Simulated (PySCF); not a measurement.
# Single-point calculation of C2H3B

The run: single-point calculation of C2H3B. Method and program: RKS r2SCAN-D4/def2-TZVPP, density fitting (PySCF 2.14.0).

The geometry comes from this level: PBE0-D4/def2-TZVP.

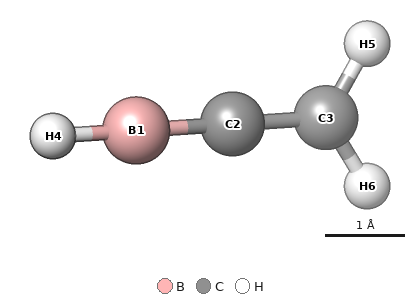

The input geometry (ball-and-stick view, seen at a tilt; atoms are numbered from 1 in the order of the input).

### Results in brief

| quantity | value |
| --- | --- |
| outcome | converged |
| total energy | −2795.1866 eV |
| dispersion energy | −0.0179 eV |
| hardware | 2 threads of AMD EPYC, 23 GiB of memory available, shared host |
| wall time | 9.1 s (CPU time 17 s) |
| peak memory | 0.55 GiB |

### Input
```python
import json, numpy as np
from pyscf import gto, scf, dft, mp, cc
EV, BOHR = 27.211386245988, 0.529177210903
mol = gto.M(atom="""
B -1.244549 -1.714900 -0.646450
C -0.526049 -0.603526 -0.347212
C 0.170640 0.473116 -0.056479
H -1.864913 -2.674946 -0.904662
H 1.041505 0.776555 -0.638731
H -0.084442 1.121158 0.782851
""", basis="def2-tzvpp", charge=0, spin=0, max_memory=4335, verbose=0)
def mean_field(mol, dm=None):
    mf = dft.RKS(mol, xc="r2scan").density_fit()
    mf.conv_tol = 1e-9; mf.grids.level = 4
    mf.kernel(dm0=dm)
    if not mf.converged: mf = mf.newton().run(mf.mo_coeff, mf.mo_occ)
    assert mf.converged
    return mf
def d4(mol):
    from pyscf.dispersion.dftd4 import DFTD4Dispersion
    real = gto.M(atom=[(mol.atom_pure_symbol(i), mol.atom_coord(i)) for i in range(6)], unit='B', charge=mol.charge, spin=None, basis='def2-svp', verbose=0)
    r = DFTD4Dispersion(real, xc="r2scan", atm=True).get_dispersion(grad=True); return r["energy"], r["gradient"]
def energy_and_gradient(mol, dm=None):
    mf = mean_field(mol, dm); e, g = d4(mol)
    return mf, (mf.e_tot + e) * EV, (mf.nuc_grad_method().kernel()[:6] + g) * EV / BOHR
out = {}
mf = mean_field(mol); e = d4(mol)[0]
out.update(energy=(mf.e_tot + e) * EV, converged=True, dispersion=e * EV)
out['s2'] = mf.spin_square()[0]; out['nelec'] = mol.nelec
print(f"Total energy {out['energy']:.6f} eV, <S^2> {out['s2']:.4f}")
json.dump(out, open("out.json", "w"), default=float)
```

Command:
```bash
OMP_NUM_THREADS=2 python run.py
```

### The program's output
```
Total energy -2795.186621 eV, <S^2> 0.0000
```
